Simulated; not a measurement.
**FeB3: a trial structure relaxed**

The task: take a trial cell of FeB3 to zero force and stress.

Method: DFT PBE, scalar-relativistic, plane waves, PAW.

## 1. The starting structure

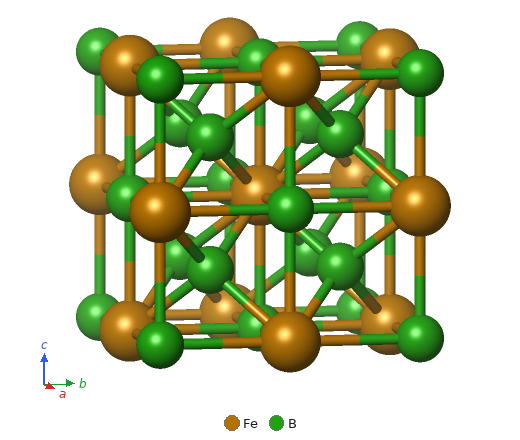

The starting structure, seen slightly off an axis (iron orange, boron green). Atoms on the faces are drawn again on the opposite ones. The cell drawn here is the conventional one.

As a file:

```
Fe B
1.0
     0.00000    2.43736    2.43736
     2.43736    0.00000    2.43736
     2.43736    2.43736    0.00000
Fe B
1 3
Direct
  0.50000 0.50000 0.50000
  0.25000 0.25000 0.25000
  0.75000 0.75000 0.75000
  0.00000 0.00000 0.00000
```

A structure generator made this guess: random cell by space group and Wyckoff sites (Fm-3m, No. 225). Lengths come from tabulated atomic sizes and are only a guess.

## 2. The guess as it stands, on a coarse mesh

Contents of input.yaml:

```yaml
crystal:
  lattice:
    - [0.0, 2.43736257, 2.43736257]
    - [2.43736257, 0.0, 2.43736257]
    - [2.43736257, 2.43736257, 0.0]
  atoms:
    - { symbol: Fe, position: [0.5, 0.5, 0.5], spin: 4.0 }
    - { symbol: B, position: [0.25, 0.25, 0.25] }
    - { symbol: B, position: [0.75, 0.75, 0.75] }
    - { symbol: B, position: [0.0, 0.0, 0.0] }
basis:
  ecutwfc: 420
kpoints:
  mp_grid: { grid: [6, 6, 6] }
hamiltonian:
  xc: pbe
scf:
  occupations: { method: gaussian, width: 0.1 }
  lower_state_search: "off"
output:
  forces: true
  stress: true
  eigenvalues: true
  populations: true
magnetization:
  spin_polarized: true
```

Run with:

```sh
$ dft run input.yaml --threads 1 --pin off --max-ram 2560MiB --backend cpu --events-out ev --progress --plain --runs-dir out
```

Standard output, cut to the lines that bear on the results:

```text
Warning: RAYON_NUM_THREADS=1 ignored (pool sized by the plan → 1); use --threads N
[...]
Pseudopotentials: kind: paw
Pseudopotential: Fe, paw, valence charge 16, recommended cutoff 420 eV (normal), Fe.paw
Pseudopotential: B, paw, valence charge 3, recommended cutoff 420 eV (normal), B.paw
Functional definition: PBE
[...]
Crystal: 4 atoms, lattice volume = 28.959 Å³
Basis set: ecut = 420 eV, 537 PW (Γ), exchange–correlation on 48×48×48 points (8 copies of the dense FFT grid, shifted against one another)
Bands: 19, of which v1, the nominal top of the filled ones, is band 13 counted from 1 (12 counted from 0)
Symmetry: 48 space group operations
Space group: Fm-3m (ITA 225), of the structure as read, at distance tolerance 3.1e-5 Å
Magnetic group: BNS 225.116 (UNI 1618), of the structure as read, at distance tolerance 3.1e-5 Å
k-points: 16 of 216
[...]
Starting moments: Σ|m| = 4 μB on 1 of 4 sites
[...]
SCF iter   1: F=—  HF=-4943.139670 eV  |F-HF|=—  |Δ(HF+E_count)|=         —  Δρ=1.46e-1 (↑1.46e-1 ↓1.42e-1)  dr2=3.24e-1  dr2_m=5.45e0  M=1.494 μB ∫|m|=1.948 μB  β_m=0.30  ethr=1.29e-3  ⟨swp⟩=1.0  Hψ=3352  notcnv=0
[...]
spin=Collinear: Kerker preconditioning applied to the charge; magnetization (m = ρ↑ − ρ↓) channel mixes plain (no charge-response kernel on spin).
spin-set hold released at iteration 1 (the charge has settled, or the pull on large starting moments outlasts its swing): the magnetisation degrees of freedom join the quasi-Newton model from the next iteration; the mixer history was flushed
[...]
WARN: the starting moments were not kept: the SCF closed with an absolute magnetisation of 6.6e-6 μB, where they sum to 4 μB in size (1 site). That is at most 0.1 of that sum. Measured as dr2_m measures the in/out step, that magnetisation stands 1.8e-11 eV from none, at or under the [...]
SCF converged after 13 iterations
Magnetization: 0.0000 μB (12.5000 up, 12.5000 down)
Absolute magnetization: 0.0000 μB (∫|ρ↑−ρ↓|, with the PAW one-centre terms)
Spin contamination: 0.0000 ħ² per cell (⟨S²⟩ above its minimum at these occupations)
Per-site moments (μB) at R_I (Å): [(2.814128467667387e-6, 0.8707123853394974), (3.9353702907510724e-7, 0.8707123853394976), (3.93537029027642e-7, 0.8707123853394974), (-1.7933360450215575e-6, 0.8707123853394974)]
Free energy (F): -4944.682133 eV
[...]
E sigma→0 (E₀):  -4944.680903 eV
Entropy (-TS):   -0.002461 eV (-0.615 meV/atom)
Fermi energy:    16.292259 eV
[...]
--- Forces (eV/Å), atoms counted from 1 ---
  atom   1  Fe     0.00000000    -0.00000000     0.00000000
  atom   2  B     -0.00000000    -0.00000000    -0.00000000
  atom   3  B     -0.00000000    -0.00000000    -0.00000000
  atom   4  B     -0.00000000     0.00000000     0.00000000
[...]
--- Stress (GPa, compression-positive) ---
      -14.461891      -0.000000      -0.000000
       -0.000000     -14.461891       0.000000
        0.000000      -0.000000     -14.461891
  P = ⅓ Tr σ = -14.4619 GPa (-144.619 kbar)
--- Band table (eV; the first three rows and the last of 32) ---
  k-point 0 ↑: bands = ["-70.6877", "-36.8202", "-36.8202", "-36.8202", "0.3111", "10.8506", "10.8506", "10.8506", "14.4026", "14.4026", "14.9834", "14.9834", "14.9834", "17.0007", "20.1929", "20.1929", "20.1929", "20.7593", "21.0237"]
[...]
--- Löwdin populations: 4 sites ---
  site symbol       q [e]    m [muB]
     0     Fe     15.5265     0.0000
     1      B      3.1508     0.0000
     2      B      3.1508     0.0000
     3      B      3.0527    -0.0000
  spilling = 0.004772 (of n_electrons = 25.000000)
```

Run time: 4.8 s. Hardware: 1 thread of Intel Xeon at 2.50GHz (Skylake/Cascade Lake), shared host; peak memory 0.3 GiB.

By site:

```tsv
atom	Löwdin electrons
Fe1	15.53
B2	3.15
B3	3.15
B4	3.05
```

Read-out: pressure -14.5 GPa, largest force 0.00 eV/Å, gap on this mesh none (metal). A cheap, loose relaxation comes first.

## 3. Rough relaxation on the coarse mesh

Changes to input.yaml since step 2:

```diff
@@ -26 +26,6 @@
   spin_polarized: true
+relax:
+  adjacent_minimum: "off"
+  f_tol: 0.04
+  max_steps: 70
+  cell: { stress_tol: 0.4 }
```

Run with:

```sh
$ dft run input.yaml --threads 1 --pin off --max-ram 2560MiB --backend cpu --events-out ev --progress --plain --runs-dir out
```

Standard output:

```text
Warning: RAYON_NUM_THREADS=1 ignored (pool sized by the plan → 1); use --threads N
Engine: dft, x86_64-unknown-linux-gnu
[... 4 set-up lines as earlier in the session ...]
  parameter kappa = 0.804
  parameter beta = 0.06672455060314922
  exchange = pbe_x(kappa = kappa, mu = beta*pi^2/3)
  correlation = pbe_c(beta = beta)
Crystal: 4 atoms, lattice volume = 28.959 Å³
Basis set: ecut = 420 eV, 537 PW (Γ), exchange–correlation on 48×48×48 points (8 copies of the dense FFT grid, shifted against one another)
Bands: 19, of which v1, the nominal top of the filled ones, is band 13 counted from 1 (12 counted from 0)
[... 2 set-up lines as earlier in the session ...]
Magnetic group: BNS 225.116 (UNI 1618), of the structure as read, at distance tolerance 3.1e-5 Å
k-points: 16 of 216
Non-local potential: Fe, projectors of the file, l = 0: 3, l = 1: 2, l = 2: 3, l = 3: 1
Non-local potential: B, projectors of the file, l = 0: 2, l = 1: 2, l = 2: 1
PAW form: soft (Blöchl's): semilocal exchange-correlation on the pseudo side does not see the compensation charge
PAW one-centre angular grid: Fe, 590 points (default); XC on 64 Gauss nodes
PAW one-centre angular grid: B, 110 points (default); XC on 64 Gauss nodes
Initial density: superposition of atomic densities (chi_scale 0.1, normalization cell)
Starting moments: Σ|m| = 4 μB on 1 of 4 sites
Initial wavefunctions: pseudopotential atomic-orbital guess
Functional: x = pbe(κ = 0.804, μ = 0.2195149727645171), c = pbe(β = 0.06672455060314922)
iter 1 solved again at ethr=1.29e-3 eV; its pass at ethr=3.10e-3 eV (dr2=3.24e-1 eV) is discarded
SCF iter   1: F=—  HF=-4943.139670 eV  |F-HF|=—  |Δ(HF+E_count)|=         —  Δρ=1.46e-1 (↑1.46e-1 ↓1.42e-1)  dr2=3.24e-1  dr2_m=5.45e0  M=1.494 μB ∫|m|=1.948 μB  β_m=0.30  ethr=1.29e-3  ⟨swp⟩=1.0  Hψ=3352  notcnv=0
Mixer restart at iter 1: flushing history
preconditioner: auto → Kerker (q_TF=auto, 2.662 Å⁻¹)  [metal: Δε(μ)=0.017 eV  Ē_g=9.686 eV  σ=0.100 eV  W_gap=0.10  n_scr=14 (ndim 8)  ℏωp=28.5 eV  f_vac=0.000  D(μ)=3.53/eV (n_scr^D=58)]
spin=Collinear: Kerker preconditioning applied to the charge; magnetization (m = ρ↑ − ρ↓) channel mixes plain (no charge-response kernel on spin).
spin-set hold released at iteration 1 (the charge has settled, or the pull on large starting moments outlasts its swing): the magnetisation degrees of freedom join the quasi-Newton model from the next iteration; the mixer history was flushed
SCF iter   2: F=—  HF=-4943.624296 eV  |F-HF|=—  |Δ(HF+E_count)|=   4.85e-1  Δρ=1.24e-1 (↑1.24e-1 ↓1.21e-1)  dr2=2.25e-1  dr2_m=3.92e0  M=1.176 μB ∫|m|=1.721 μB  β_m=0.40  ethr=1.29e-3  ⟨swp⟩=2.1  Hψ=857  notcnv=0
SCF iter   3: F=—  HF=-4944.528296 eV  |F-HF|=—  |Δ(HF+E_count)|=   9.04e-1  Δρ=4.32e-2 (↑4.32e-2 ↓2.25e-2)  dr2=9.60e-2  dr2_m=2.82e-1  M=0.610 μB ∫|m|=0.978 μB  β_m=0.57  ethr=8.99e-4  ⟨swp⟩=2.4  Hψ=1148  notcnv=0  defer=17
SCF iter   4: F=—  HF=-4944.653250 eV  |F-HF|=—  |Δ(HF+E_count)|=   1.25e-1  Δρ=3.00e-2 (↑7.09e-3 ↓3.00e-2)  dr2=2.42e-1  dr2_m=5.46e-2  M=0.137 μB ∫|m|=0.459 μB  β_m=0.47  ethr=3.84e-4  ⟨swp⟩=2.4  Hψ=1322  notcnv=0  defer=40
SCF iter   5: F=—  HF=-4944.642183 eV  |F-HF|=—  |Δ(HF+E_count)|=   1.11e-2  Δρ=1.50e-2 (↑1.50e-2 ↓1.03e-2)  dr2=9.77e-3  dr2_m=4.21e-2  M=0.138 μB ∫|m|=0.386 μB  β_m=0.73  ethr=3.84e-4  ⟨swp⟩=2.0  Hψ=878  notcnv=0  defer=44
SCF iter   6: F=—  HF=-4944.674989 eV  |F-HF|=—  |Δ(HF+E_count)|=   3.28e-2  Δρ=1.17e-2 (↑1.11e-2 ↓1.17e-2)  dr2=5.96e-3  dr2_m=3.35e-2  M=-0.023 μB ∫|m|=0.107 μB  β_m=0.73  ethr=3.91e-5  ⟨swp⟩=2.0  Hψ=1241  notcnv=0  defer=46
SCF iter   7: F=—  HF=-4944.681933 eV  |F-HF|=—  |Δ(HF+E_count)|=   6.94e-3  Δρ=2.03e-3 (↑2.03e-3 ↓1.57e-3)  dr2=1.81e-4  dr2_m=8.21e-4  M=-0.006 μB ∫|m|=0.021 μB  β_m=0.75  ethr=2.39e-5  ⟨swp⟩=2.0  Hψ=947  notcnv=0  defer=44
SCF iter   8: F=—  HF=-4944.682200 eV  |F-HF|=—  |Δ(HF+E_count)|=   2.66e-4  Δρ=1.19e-3 (↑1.19e-3 ↓5.65e-4)  dr2=7.32e-4  dr2_m=2.90e-5  M=-0.001 μB ∫|m|=0.006 μB  β_m=0.88  ethr=7.22e-7  ⟨swp⟩=2.1  Hψ=788  notcnv=0  defer=44
SCF iter   9: F=—  HF=-4944.682138 eV  |F-HF|=—  |Δ(HF+E_count)|=   6.16e-5  Δρ=1.85e-4 (↑6.02e-5 ↓1.85e-4)  dr2=5.75e-6  dr2_m=3.41e-6  M=0.001 μB ∫|m|=0.002 μB  β_m=0.82  ethr=7.22e-7  ⟨swp⟩=2.1  Hψ=714  notcnv=0  defer=44
SCF iter  10: F=—  HF=-4944.682132 eV  |F-HF|=—  |Δ(HF+E_count)|=   6.20e-6  Δρ=1.14e-4 (↑1.14e-4 ↓8.44e-5)  dr2=3.38e-7  dr2_m=2.53e-6  M=0.001 μB ∫|m|=0.002 μB  β_m=0.91  ethr=2.30e-8  ⟨swp⟩=2.2  Hψ=804  notcnv=0  defer=43
SCF iter  11: F=—  HF=-4944.682133 eV  |F-HF|=—  |Δ(HF+E_count)|=   1.30e-6  Δρ=3.77e-5 (↑2.32e-5 ↓3.77e-5)  dr2=7.29e-8  dr2_m=2.41e-7  M=0.000 μB ∫|m|=0.001 μB  β_m=0.96  ethr=4.00e-10  ⟨swp⟩=8.4  Hψ=2652  notcnv=0
iter 12 did not close the SCF: its close was put off for a magnetic moment that had not settled (scf_convergence_deferred on its scf_iter line)
SCF iter  12: F=-4944.682133 eV  HF=-4944.682133 eV  |F-HF|=1.08e-9  |Δ(HF+E_count)|=   1.13e-7  Δρ=3.61e-6 (↑1.55e-6 ↓3.61e-6)  dr2=2.32e-9  dr2_m=1.42e-9  M=0.000 μB ∫|m|=0.000 μB  β_m=0.98  ethr=2.92e-10  ⟨swp⟩=3.8  Hψ=1758  notcnv=0
SCF iter  13: F=-4944.682133 eV  HF=-4944.682133 eV  |F-HF|=1.18e-11  |Δ(HF+E_count)|=   1.01e-9  Δρ=3.25e-7 (↑3.25e-7 ↓2.52e-7)  dr2=7.97e-12  dr2_m=1.94e-11  M=0.000 μB ∫|m|=0.000 μB  ethr=9.26e-12  ⟨swp⟩=1.1  Hψ=1540  notcnv=0
WARN: the starting moments were not kept: the SCF closed with an absolute magnetisation of 6.6e-6 μB, where they sum to 4 μB in size (1 site). That is at most 0.1 of that sum. Measured as dr2_m measures the in/out step, that magnetisation stands 1.8e-11 eV from none, at or under the dr2_threshold of 1.0e-7 eV: it is no larger than a step whose dr2_m would equal this threshold. The system may hold no moment; this SCF shows only that its start led to no more than that. To try another start: raise the starting moments (crystal.atoms[].spin, magnetization.per_species, magnetization.initial_magnetization, or on a non-collinear deck that types none of these the spinor_matrix: blocks that start its atoms; where the total moment is fixed, keep their sum and leave initial_magnetization as it is; typed ones take the place of any that the run laid by itself, positive ones on a crystal's lanthanoids without a Hubbard term where scf.initial_density.shell_occupations: [] is typed) or, if the notice of its spin-set hold's release reads "site moments contracting" or "site moments show no strong build", lengthen the hold (scf.mixing.spin_hold: { on: { confirm: 4 } }). Each may lead to a state that holds a moment. A second SCF, from the converged charge density, with the starting moments and any scf.initial_density.shell_occupations laid on it anew, would have followed, and was not run: the deck does not ask for one (magnetization.retry_lost_moments is false, the default). To let it run, set magnetization.retry_lost_moments: true and run the deck again, where that key's refused combinations let it; where memory then withholds it, that run's warning says so.
SCF 1 converged in 13 iterations: F = -4944.682133 eV  dr2 = 7.97e-12
relax step   1: F+E_penalty+E_count = -4944.68213334 eV  Δ(F+E_penalty+E_count) = +0.000e0 eV  max|allowed force component| = 4.163e-17 eV/Å  Δτ_max = 0.0000 Å  P = -14.462 GPa  Ω = 28.959 Å³  (13 SCF iters, dr2 threshold 1.00e-7 eV, accepted)
[... 19 lines left out ...]
relax step   2: F+E_penalty+E_count = -4944.73954602 eV  Δ(F+E_penalty+E_count) = -5.741e-2 eV  max|allowed force component| = 3.932e-17 eV/Å  Δτ_max = 0.0000 Å  P = -7.103 GPa  Ω = 28.132 Å³  energy of the carried Pulay correction = +1.248e-3 eV  (10 SCF iters, dr2 threshold 4.00e-7 eV, accepted)
[... 19 lines left out ...]
relax step   3: F+E_penalty+E_count = -4944.75641911 eV  Δ(F+E_penalty+E_count) = -1.687e-2 eV  max|allowed force component| = 8.327e-17 eV/Å  Δτ_max = 0.0000 Å  P = +0.606 GPa  Ω = 27.377 Å³  energy of the carried Pulay correction = +2.418e-3 eV  (11 SCF iters, dr2 threshold 4.00e-7 eV, accepted)
[... 16 lines left out ...]
relax step   4: F+E_penalty+E_count = -4944.75643694 eV  Δ(F+E_penalty+E_count) = -1.783e-5 eV  max|allowed force component| = 7.401e-17 eV/Å  Δτ_max = 0.0000 Å  P = +0.001 GPa  Ω = 27.433 Å³  energy of the carried Pulay correction = +2.330e-3 eV  (8 SCF iters, dr2 threshold 4.00e-7 eV, accepted)
[... 11 lines left out ...]
relax step   5: F+E_penalty+E_count = -4944.75413411 eV  Δ(F+E_penalty+E_count) = +2.303e-3 eV  max|allowed force component| = 6.939e-17 eV/Å  Δτ_max = 0.0000 Å  P = -0.057 GPa  Ω = 27.433 Å³  stress off target by 5.69e-2 GPa  SCF on the basis re-selected at this cell (its energy is not comparable with the rows above)  (6 SCF iters)
basis re-selected at this cell: Δ(F+E_penalty+E_count) = +2.303e-3 eV, ΔP = -0.058 GPa vs the last step (what re-selecting the basis moved, of the pressure what is left beyond the Pulay correction that the steps carried, after the strain that the cell walked since its last selection, with what the two solves' SCF thresholds leave and, on support functions, any second-order correction that the steps lacked; it is no measure of the basis error at this ecutwfc). This SCF's stress stands 5.69e-2 GPa from its target on what of the cell is left free (relax.cell.stress_tol is 4.00e-1 GPa) and its largest allowed force component is 6.94e-17 eV/Å (relax.f_tol is 4.00e-2 eV/Å): within both
SCF converged after 6 iterations
Magnetization: -0.0000 μB (12.5000 up, 12.5000 down)
Absolute magnetization: 0.0000 μB (∫|ρ↑−ρ↓|, with the PAW one-centre terms)
Spin contamination: 0.0000 ħ² per cell (⟨S²⟩ above its minimum at these occupations)
Per-site moments (μB) at R_I (Å): [(-7.333342836095949e-7, 0.8551338677786963), (1.0799697476533222e-7, 0.8551338677786963), (1.0799697476908687e-7, 0.8551338677786963), (4.9087855417724984e-8, 0.8551338677786963)]
Free energy (F): -4944.754134 eV
Harris-Foulkes:  -4944.754134 eV  (|F-HF|=4.55e-12)
Internal energy: -4944.750245 eV  (E = F + TS)
E sigma→0 (E₀):  -4944.752189 eV
Entropy (-TS):   -0.003890 eV (-0.972 meV/atom)
Fermi energy:    17.385344 eV
--- Per-component energies (eV) ---
  E_band       = -154.672194
  E_kinetic    = 506.810491
  E_local      = -2601.301241  (includes V_loc(G=0)·N_el)
  E_nonlocal   = 245.543075
  E_hartree    = 1134.537810
  E_xc         = -217.122717
  E_vxc        = -270.393881  (∫ρ·V_xc dr)
  E_paw        = -1600.117253  (= ΣΔE_a)
  E_vpaw       = -304.406402  (= ΣTr[D̂ρ^β])
  E_aug_tail   = 0.000775  (compensation charges beyond the density's cutoff)
  E_ewald      = -2413.101185
  E_smearing   = -0.003890  (= −TS)
  E_closure    = 0.000000  (closes the sum)
  Σ components = -4944.754134   (vs F -4944.754134, Δ=0.00e0)
--- Forces (eV/Å), atoms counted from 1 ---
  atom   1  Fe     0.00000000    -0.00000000     0.00000000
  atom   2  B     -0.00000000    -0.00000000    -0.00000000
  atom   3  B      0.00000000     0.00000000     0.00000000
  atom   4  B     -0.00000000     0.00000000    -0.00000000
  max |Σ_I F_I| component: 5.55e-17 eV/Å
--- Stress (GPa, compression-positive) ---
       -0.056935      -0.000000      -0.000000
       -0.000000      -0.056935      -0.000000
        0.000000      -0.000000      -0.056935
  P = ⅓ Tr σ = -0.0569 GPa (-0.569 kbar)
--- Band table (eV; the first three rows and the last of 32) ---
  k-point 0 ↑: bands = ["-69.6774", "-35.8229", "-35.8229", "-35.8229", "0.8216", "11.5489", "11.5489", "11.5489", "15.3008", "15.3008", "15.8996", "15.8996", "15.8996", "18.4157", "21.4761", "21.4761", "21.4761", "22.3084", "22.3084"]
  k-point 1 ↑: bands = ["-69.6770", "-35.8291", "-35.8239", "-35.8239", "1.2948", "10.1462", "11.5412", "11.5412", "14.1992", "14.1992", "15.9132", "17.5838", "17.5838", "18.7149", "19.7191", "20.0543", "20.0543", "23.1490", "23.3107"]
  k-point 2 ↑: bands = ["-69.6763", "-35.8416", "-35.8259", "-35.8259", "2.6706", "7.4954", "11.2079", "11.2079", "14.3734", "14.3734", "15.4727", "17.2896", "17.8937", "17.8937", "19.0900", "19.0900", "21.6198", "24.5115", "25.1914"]
  k-point 15 ↓: bands = ["-69.6754", "-35.8430", "-35.8365", "-35.8333", "6.1034", "6.6655", "7.9431", "9.0402", "12.7900", "14.8269", "15.3646", "15.8842", "16.7852", "20.2767", "20.7526", "22.1983", "23.7207", "24.0484", "25.6532"]
--- Relaxed structure (4 steps of the walk, 4 accepted, 1 SCFs on fresh bases) ---
  F+E_penalty+E_count = -4944.75413411 eV   max|allowed force component| = 6.939e-17 eV/Å   (the final SCF, on the basis selected at the relaxed cell)
  cell:  # Å, volume = 27.4327 Å³
    - [2.5476860233038355e-34, 2.393754030328224, 2.393754030328224]
    - [2.393754030328224, -1.5286116167247183e-34, 2.393754030328224]
    - [2.393754030328224, 2.393754030328224, 4.58583482960603e-34]
  atoms:
    - { symbol: Fe, position: [0.5, 0.5, 0.5] }
    - { symbol: B, position: [0.25, 0.25, 0.25] }
    - { symbol: B, position: [0.75, 0.75, 0.75] }
    - { symbol: B, position: [-5.885117753176171e-35, -7.942851233307701e-35, 9.897698039432651e-35] }
--- Löwdin populations: 4 sites ---
  site symbol       q [e]    m [muB]
     0     Fe     15.5540    -0.0000
     1      B      3.1390     0.0000
     2      B      3.1390     0.0000
     3      B      3.0468     0.0000
  spilling = 0.004850 (of n_electrons = 25.000000)
```

It took 17 s on 1 thread of Intel Xeon at 2.50GHz (Skylake/Cascade Lake), shared host; peak memory 0.32 GiB.

The steps of the relaxation:

```csv
step,E - E(step 1) (eV/cell),largest force component (eV/Å),pressure (GPa),volume (Å³)
1,0.0000,0.0000,-14.46,28.96
2,-0.0574,0.0000,-7.10,28.13
3,-0.0743,0.0000,0.61,27.38
4,-0.0743,0.0000,0.00,27.43
5,-0.0720,0.0000,-0.06,27.43
```

Step 1 is the start. Step 5 repeats the geometry before it on a plane-wave basis chosen anew for that cell, so its energy need not be comparable with the rows above.

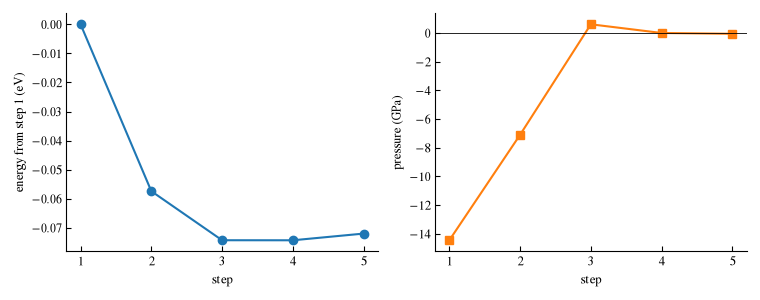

Energy and pressure along the relaxation.

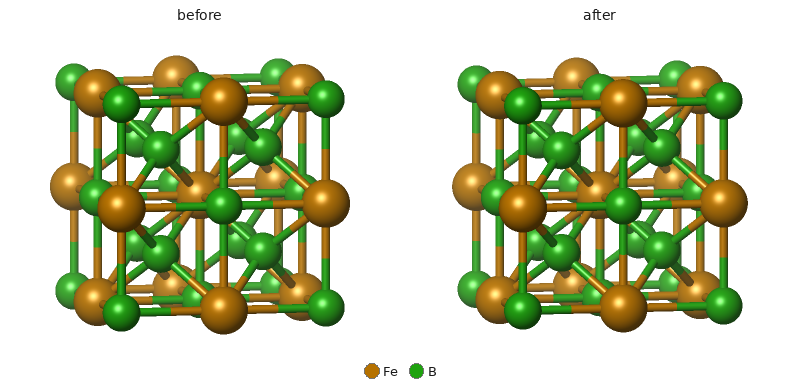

The structure before (left) and after (right) the relaxation, drawn at the same scale. The change is too small to see at this scale.

Lengths and angles in the start's conventional setting:

|  | before | after | change |
| --- | --- | --- | --- |
| a (Å) | 4.875 | 4.788 | -1.8 % |
| b (Å) | 4.875 | 4.788 | -1.8 % |
| c (Å) | 4.875 | 4.788 | -1.8 % |
| volume (Å³/atom) | 7.24 | 6.86 | -5.3 % |
| shortest distance (Å) | 2.111 | 2.073 | -1.8 % |
| space group (0.01 Å) | Fm-3m | Fm-3m | same |

The run keeps the 48 symmetry operations of the start, so it could not have lowered the symmetry.

Per atom:

```tsv
atom	Löwdin electrons
Fe1	15.55
B2	3.14
B3	3.14
B4	3.05
```

[end of part 1 of 2]
